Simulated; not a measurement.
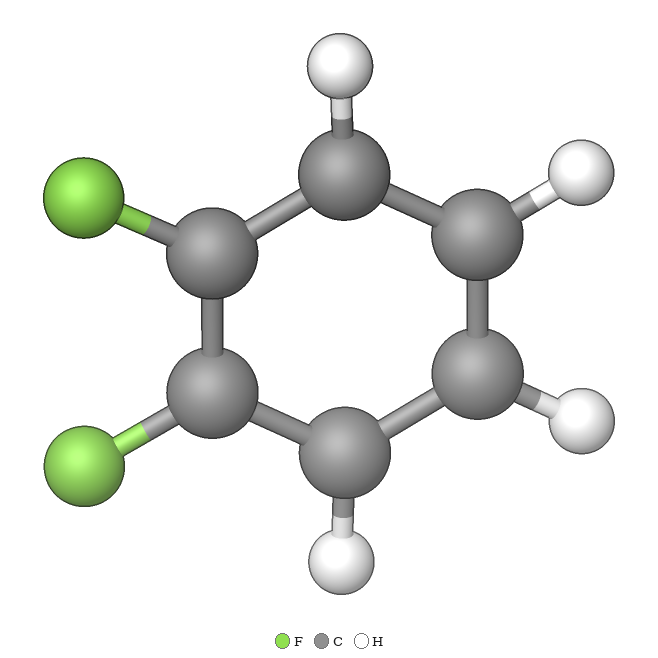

The computed structure is the end point of a PBE-D4/def2-SVP optimisation. No frequency run is at hand to confirm it as a minimum.

Draw it as a skeletal formula.

SMILES: Fc1ccccc1F

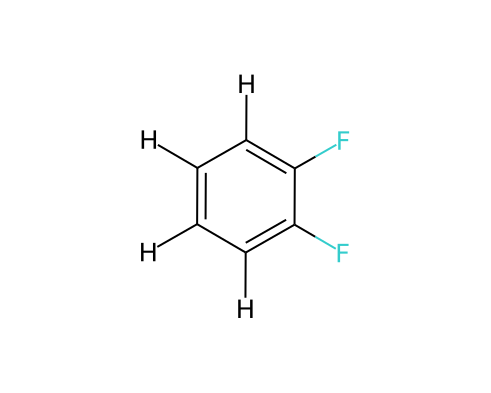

The run behind this (12 atoms in its input) took 14 s of wall time on 2 threads of AMD EPYC 7R13. The host was shared, and the program was a development build.
